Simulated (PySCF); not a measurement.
## C6H4F3NS: excited-state calculation

The run: excited-state calculation of C6H4F3NS, SMILES FC(F)(F)Sc1cccnc1. Method and program: TDDFT PBE0/def2-SVPD, vertical, gas phase, core orbitals frozen in the response (PySCF 2.14.0).

The geometry comes from this level: PBE0-D3(BJ)/def2-SVP. It belongs to a series of runs on one base structure; here: H on C replaced by SCF3.

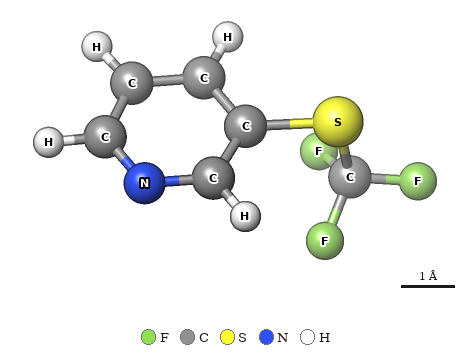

The structure as given in the input (ball-and-stick view, seen at a tilt). Bond lengths as drawn: C–C 1.39 to 1.40 Å, C–F 1.33 Å, C–H 1.09 to 1.10 Å, C–N 1.33 Å and C–S 1.78 to 1.82 Å.

Input file:
```
{"job": {"kind": "uv", "xc": "PBE0", "basis": "def2-SVPD", "ip": false}, "charge": 0, "multiplicity": 1}
F      2.094016     1.390193    -1.153507
C      2.598067     0.564678    -0.240364
F      2.631647    -0.647821    -0.782347
F      3.840365     0.943110     0.029941
S      1.660546     0.598417     1.315736
C      0.099784     0.042204     0.677311
C     -0.853328     0.949714     0.213376
C     -2.067304     0.451206    -0.247725
C     -2.271742    -0.928826    -0.220641
N     -1.366673    -1.798596     0.220656
C     -0.208331    -1.323469     0.660747
H     -0.636710     2.020157     0.215204
H     -2.845571     1.119555    -0.621581
H     -3.219445    -1.350850    -0.574421
H      0.530191    -2.047643     1.022525
```

The first line tells a small driver script what to run in PySCF; the rest is the geometry in Å.

Command:
```bash
OMP_NUM_THREADS=2 python <driver script> task.json out
```

Output:
```
coarse grid: 14944 points
cycle   1  E = -981.9856813523  dE =  1.996e+00  |g| = 8.625e-01  |ddm| = 1.043e+01
cycle   2  E = -981.8141438505  dE =  1.715e-01  |g| = 1.342e+00  |ddm| = 4.564e+00
cycle   3  E = -982.1274785480  dE = -3.133e-01  |g| = 6.742e-02  |ddm| = 2.914e+00
cycle   4  E = -982.1275343540  dE = -5.581e-05  |g| = 6.510e-02  |ddm| = 4.000e-01
cycle   5  E = -982.1286103331  dE = -1.076e-03  |g| = 1.556e-02  |ddm| = 3.473e-01
cycle   6  E = -982.1286737389  dE = -6.341e-05  |g| = 2.670e-03  |ddm| = 8.795e-02
cycle   7  E = -982.1286752226  dE = -1.484e-06  |g| = 8.730e-04  |ddm| = 8.509e-03
final grid: 146288 points
cycle   8  E = -982.2401635085  dE = -3.785e-05  |g| = 8.555e-03  |ddm| = 1.645e-01
cycle   9  E = -982.2401526938  dE =  1.081e-05  |g| = 1.110e-02  |ddm| = 7.060e-02
cycle  10  E = -982.2401808774  dE = -2.818e-05  |g| = 1.081e-03  |ddm| = 3.539e-02
cycle  11  E = -982.2401811248  dE = -2.474e-07  |g| = 3.862e-04  |ddm| = 5.183e-03
cycle  12  E = -982.2401811606  dE = -3.585e-08  |g| = 1.017e-04  |ddm| = 2.028e-03
cycle  13  E = -982.2401811629  dE = -2.289e-09  |g| = 3.992e-05  |ddm| = 4.277e-04
cycle  14  E = -982.2401811633  dE = -4.120e-10  |g| = 7.020e-06  |ddm| = 1.427e-04
```

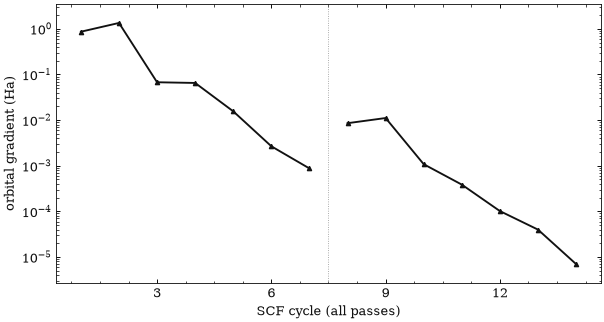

Convergence of the self-consistent field: orbital gradient against the SCF cycle. The dotted line marks the change from a coarse to the final integration grid. The first 7 cycles use a coarse grid, the final grid takes over at cycle 8, and the field converges after 14 cycles in all.

```
converged SCF energy = -982.2401811633

Static polarisability (au): isotropic 97.226, principal 69.968 93.029 128.682

Singlet excitations
state   eV       nm        f      main configurations
  1   4.5599    271.9   0.00187   H->L 0.92
  2   4.8376    256.3   0.00284   H->L+1 0.86
  3   5.1748    239.6   0.00066   H-2->L 0.47, H-1->L 0.40
  4   5.4944    225.7   0.05384   H-1->L 0.29, H-2->L 0.27, H-3->L+1 0.16
  5   5.6516    219.4   0.00036   H-2->L+1 0.44, H-1->L+1 0.39, H->L+1 0.12
  6   6.1079    203.0   0.12406   H-3->L 0.24, H-1->L+1 0.23, H-2->L+1 0.22
  7   6.1982    200.0   0.00084   H->L+2 0.67, H-2->L+2 0.12, H-1->L+2 0.10
  8   6.9445    178.5   0.13444   H-2->L+2 0.47, H-3->L+1 0.28, H->L+2 0.10
  9   6.9667    178.0   0.07523   H-1->L+2 0.42, H-3->L 0.30
 10   6.9847    177.5   0.17335   H-1->L+2 0.35, H-3->L 0.20, H->L+2 0.13

Triplet excitations (Tamm-Dancoff, eV): 4.0254 4.1024 4.5690 4.5913
```

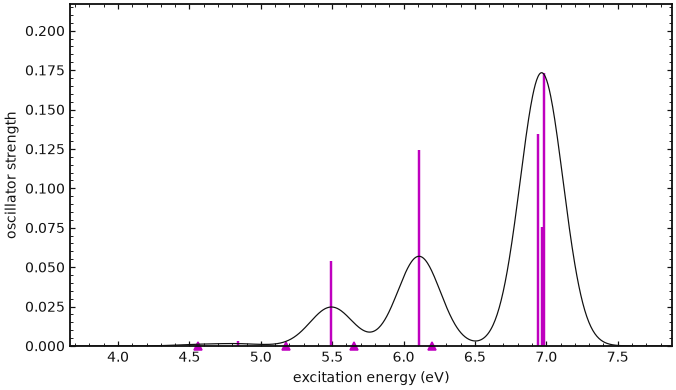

Computed excitations as sticks (degenerate states added up, dark ones marked on the axis), with a Gaussian envelope of 0.35 eV full width at half maximum, scaled to the tallest. Of the 10 states the lowest lies at 4.56 eV (f = 0.002); the strongest line is at 6.98 eV, or 178 nm (f = 0.173).

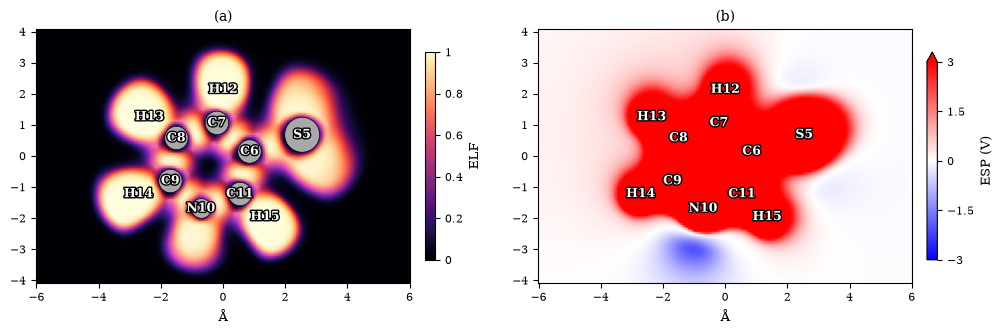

(a) ELF; (b) electrostatic potential on the plane of atoms C8, C9 and H14. Grey discs, where drawn, cover atomic cores. C–N (1.33 Å): the ELF peaks at about 0.90 between the atoms, which marks a shared electron pair. C–C (1.39 Å): the ELF peaks at about 0.95 between the atoms, which marks a covalent bond. C–H (1.09 Å): the ELF climbs to about 1 towards the hydrogen, as it does in any bond to H; a covalent bond by its length.

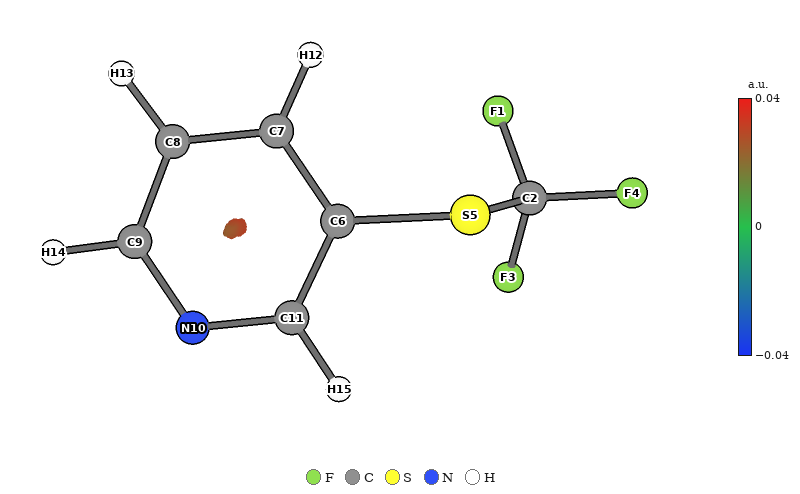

Non-covalent interaction (NCI) plot: the surface where the reduced density gradient is 0.4, for densities under 0.05 a.u., coloured by sign(λ₂)ρ; seen face on.

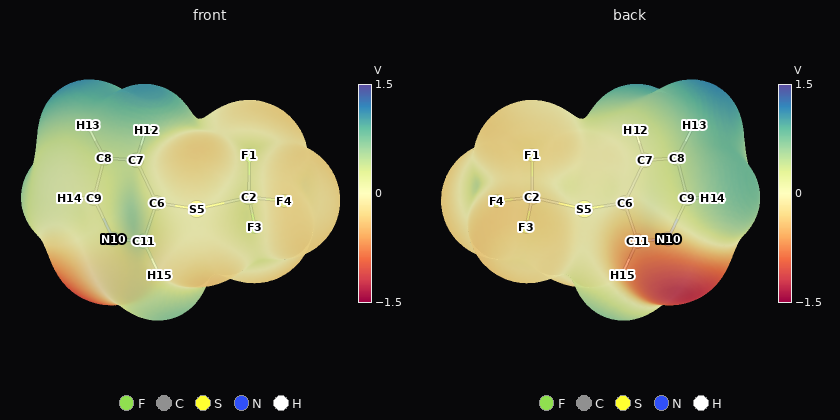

The electrostatic potential painted on the density surface at 0.001 e/bohr³, seen at a tilt and from behind; the colour scale runs from red (negative) to blue (positive).

Results in brief:

```csv
quantity,value
outcome,converged
total energy,−982.240181 hartree
HOMO,−7.71 eV
LUMO,−1.62 eV
dipole moment,2.54 D
mean polarisability,97.23 a.u.
lowest singlet excitation,4.56 eV
hardware,"2 CPU threads, shared host"
wall time,70 s (CPU time 2.6 min)
peak memory,1.5 GiB
```

Hardware: 2 threads of Intel Xeon Platinum 8259CL. The machine was shared with other jobs.
